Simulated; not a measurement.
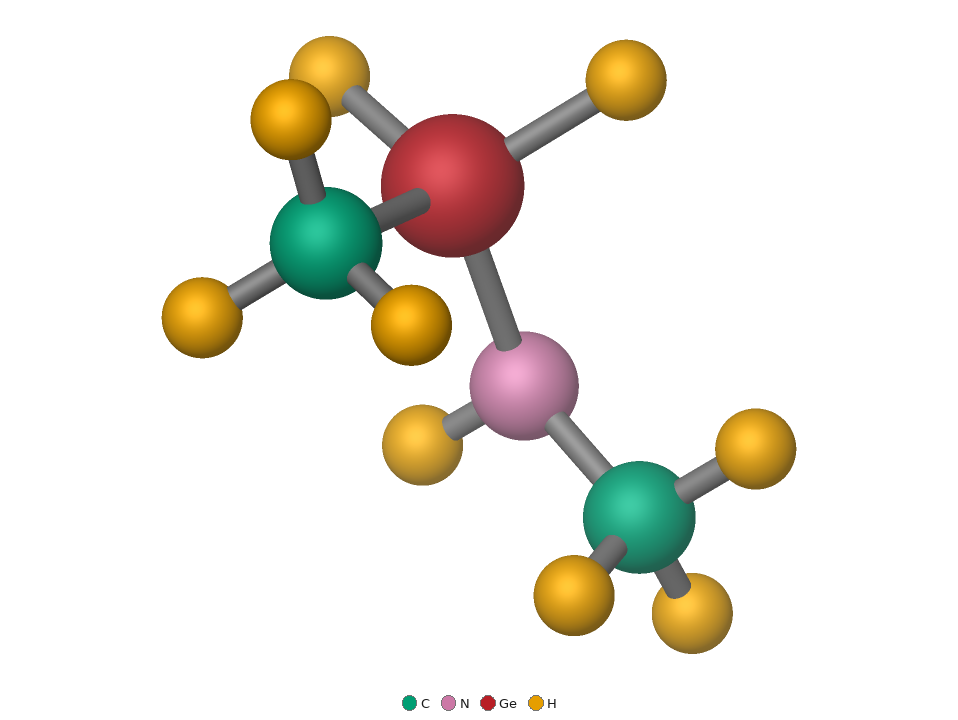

Starting geometry of the run.

Input file:

```yaml
crystal:
  periodic: [false, false, false]
  atoms:
    - {symbol: C, position_ang: [-0.759683, 1.320025, -1.116412]}
    - {symbol: N, position_ang: [-1.131224, 0.713777, 0.145698]}
    - {symbol: Ge, position_ang: [0.174192, -0.112556, 1.147548]}
    - {symbol: C, position_ang: [1.120029, -1.536055, 0.191274]}
    - {symbol: H, position_ang: [-1.578525, 1.936497, -1.499721]}
    - {symbol: H, position_ang: [0.093199, 1.988049, -0.963182]}
    - {symbol: H, position_ang: [-0.479705, 0.608966, -1.908433]}
    - {symbol: H, position_ang: [-1.979319, 0.171102, 0.067916]}
    - {symbol: H, position_ang: [-0.533343, -0.678607, 2.392743]}
    - {symbol: H, position_ang: [1.178603, 0.990033, 1.538257]}
    - {symbol: H, position_ang: [1.588025, -1.141428, -0.712156]}
    - {symbol: H, position_ang: [0.428102, -2.330686, -0.092560]}
    - {symbol: H, position_ang: [1.900250, -1.963916, 0.823830]}
basis:
  gaussian: {orbitals: "6-31G*"}
hamiltonian: {xc: {name: PBE}, dispersion: d4}
md: {timestep: 0.5 fs, n_steps: 50, ensemble: nvt_langevin, temperature: 1000, initial_velocities: maxwell_boltzmann, friction: 0.01, seed: 499}
```

Command:

```sh
dft run in.yaml --threads 4 --pin off --events-out ev --progress --plain --max-ram 10444MiB
```

Result (its end):

```
mean field -60206.34749087 eV, -2212.5424609615 hartree, gradient 2.7e-5 eV, S^2 0.000000; 1 other end points of the search recorded, 0 dependent functions left out
the calculation of the forces begins
reference -60206.34752613 eV, -2212.5424622571 hartree; 30, 30 occupied and 68, 68 virtual orbitals, 1281 factors
md step    50: t =    25.00 fs  T =   574.7 K  F+E_penalty+E_count = -60206.59266857 eV  E_kin = 0.965796 eV  (30 SCF iters, 3 dispersion substeps)
Total energy: -60206.59270383 eV, -2212.5514723714 hartree
Atom 0 at    -0.634591     1.155827    -1.135378 Å, force     0.806021     0.439116     0.918217 eV/Å
Atom 1 at    -1.172845     0.686106     0.155524 Å, force    -0.102854     0.062488    -0.694340 eV/Å
Atom 2 at     0.110738    -0.090389     1.217366 Å, force     1.385260     0.285598    -1.267714 eV/Å
Atom 3 at     1.121151    -1.375103    -0.055006 Å, force    -0.580538    -2.467192    -0.045083 eV/Å
Atom 4 at    -1.327046     1.062669    -1.985333 Å, force    -0.335154     0.281060     0.110802 eV/Å
Atom 5 at    -0.208420     2.237082    -1.023655 Å, force    -0.533650    -1.391551    -0.555684 eV/Å
Atom 6 at     0.199557     0.438836    -1.387973 Å, force    -0.444375     1.094110    -0.087794 eV/Å
Atom 7 at    -2.168775     0.799059     0.340149 Å, force     0.249724    -0.008632     0.064240 eV/Å
Atom 8 at    -0.408162    -0.293589     2.672791 Å, force     0.044825    -0.335346    -0.223631 eV/Å
Atom 9 at     1.352820     0.926259     1.156182 Å, force    -0.495097     0.058078     0.526991 eV/Å
Atom 10 at     1.065293    -0.930267    -1.111191 Å, force    -0.216645    -0.834859     1.239861 eV/Å
Atom 11 at     0.726611    -2.554801    -0.049664 Å, force     0.975131     2.944614    -0.200143 eV/Å
Atom 12 at     2.222496    -1.358938     0.175057 Å, force    -0.752648    -0.127484     0.214278 eV/Å
Dipole moment:    -0.176201    -0.079942    -0.047512 e Å
```

The calculation finished and met its thresholds.

Timing: the run behind this (13 atoms in its input) took 60 s of wall time on 4 threads of Arm Neoverse V1. The host was shared, and the program was a development build.
